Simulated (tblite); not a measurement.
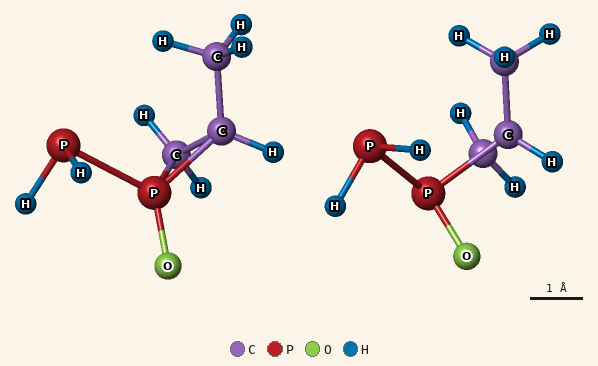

Two geometries of C3H8OP2, drawn at one scale. One is the start of a relaxation, the other its converged end. Style: ball-and-stick. Shown from a free direction.

Level of theory: GFN2-xTB geometry optimisation, gas phase in tblite. 

Q: Which of the two is the end point?

A: The left one is the relaxed one. The energy falls by 1.117 eV in 123 geometry steps. An H atom moves most after the best rigid fit: 0.90 Å. Largest moves by element: H 0.90 Å, P 0.76 Å, O 0.44 Å, C 0.25 Å. Near-neighbour distances that change, for instance: C–P 1.935 → 1.819 Å, C–C 1.455 → 1.555 Å, C–P 1.749 → 1.816 Å, P–P 2.123 → 2.175 Å. Among the angles between lasting bonds that change: C–P–O 93.1° → 123.5°, C–P–P 96.3° → 113.1°, C–P–O 105.4° → 121.6°. The run took 0.58 s on 1 thread of Arm Neoverse V2 (shared host).
